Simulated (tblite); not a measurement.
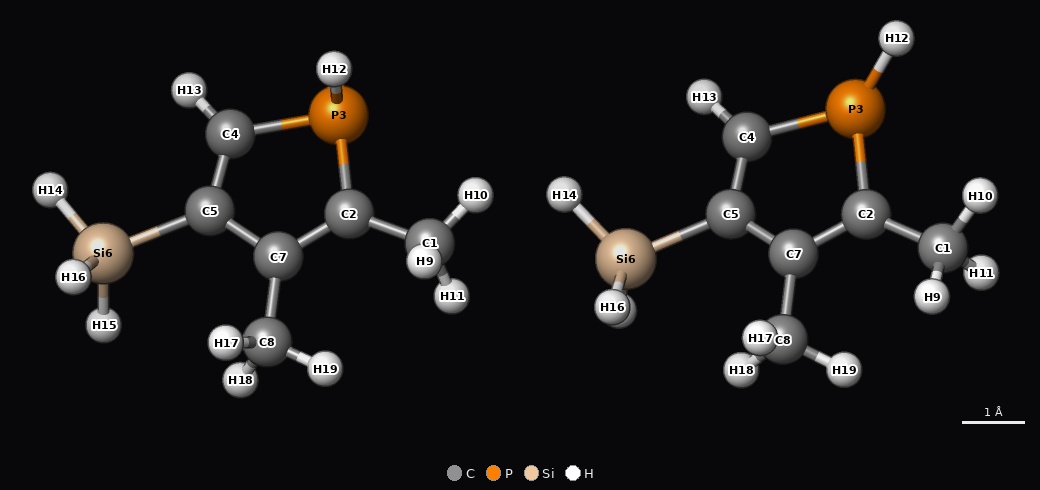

Two geometries of C6H11PSi, drawn at one scale. One is the start of a relaxation, the other its converged end. A ball-and-stick model, seen at a tilt.

Method: tblite 0.8.0, GFN2-xTB geometry optimisation, gas phase. 

Q: Which geometry has the lower energy?

A: The left one is the relaxed one. After 123 geometry steps the energy has fallen by 34.7 kcal/mol. The largest move after the best rigid fit is that of H12, 1.01 Å. Largest moves by element: H 1.01 Å, C 0.18 Å, P 0.12 Å, Si 0.11 Å. Among the contacts that change: C5–C7 1.353 → 1.454 Å, C2–P3 1.917 → 1.817 Å, P3–H12 1.463 → 1.398 Å, P3–C4 1.853 → 1.801 Å. Bond angles that change, for instance: C4–P3–H12 134.2° → 96.7°, C2–P3–H12 119.3° → 96.3°, H17–C8–H18 112.9° → 107.7°. Groups turn about C1–C2 by about 30°, C5–Si6 by about 25°.
